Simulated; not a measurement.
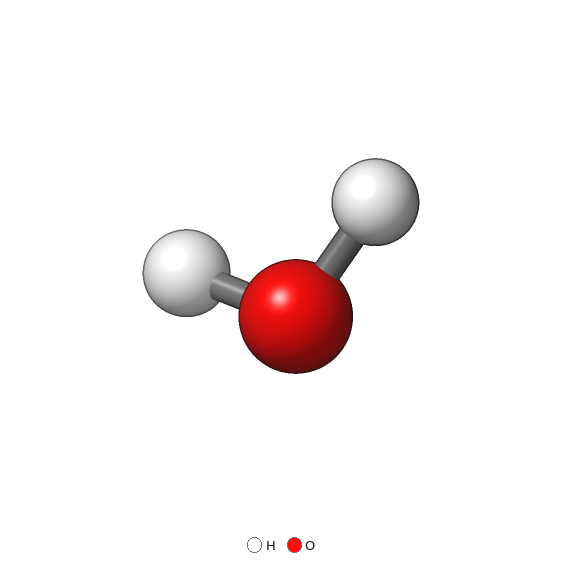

A ball-and-stick model of a molecule.

The geometry was computed by an optimisation with PBE0-D4/def2-TZVP.

### Give the formula.

H2O, 3 atoms: 2 hydrogen and 1 oxygen.

### How many bonds of each kind are drawn?

2 O–H. Sticks follow a distance rule.

### Which point group does it belong to?

C2v.

The PBE0-D4/def2-TZVP relaxation behind this (3 atoms in its input) took 0.5 s on 4 threads (processor not recorded). The program was a development build.
